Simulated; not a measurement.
```yaml
atoms:
  - { symbol: C, position_ang: [0.5434, -0.4522, 0.2606] }
  - { symbol: C, position_ang: [1.6907, -0.6336, 0.6274] }
  - { symbol: Al, position_ang: [-1.3008, -0.0538, -0.3739] }
  - { symbol: Al, position_ang: [1.0960, 2.1044, -0.6615] }
  - { symbol: F, position_ang: [-0.6761, 1.6666, -0.9310] }
  - { symbol: H, position_ang: [-2.3289, 0.2331, 0.7912] }
  - { symbol: H, position_ang: [2.6878, -0.8144, 0.9558] }
  - { symbol: H, position_ang: [-1.6942, -0.8065, -1.7065] }
```

Geometry: B3LYP-D3(BJ)/6-311G**.

These are results of isolated molecule in a Gaussian basis; Kohn-Sham density functional theory, functional PBE0, not measurements.

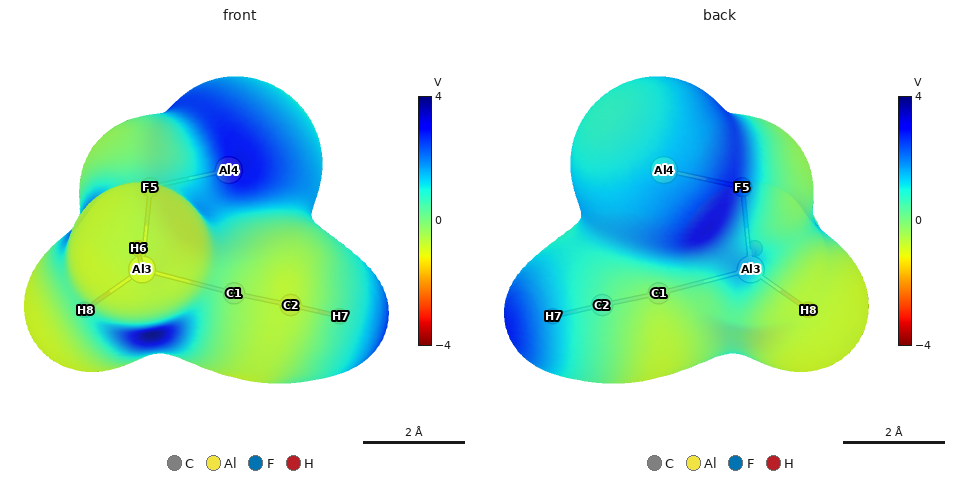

C2H3Al2F. The molecular electrostatic potential painted on the density surface at 0.004 e/bohr³, seen from the front and from behind; red is negative and blue positive.

**Where is the surface potential most negative and most positive?**

The most negative region (about −0.8 V) lies over C1, H6 and H8, the most positive (about +3.2 V) over Al3 and Al4.

Timing: the run behind this (8 atoms in its input) took 25 s of wall time on 2 threads of AMD EPYC (Zen 3). Launch command: `dft run input.yaml --threads 2 --pin off --max-ram 4350MiB --events-out events.jsonl --progress --plain --runs-dir runs`. The host was shared, and the program was a development build.
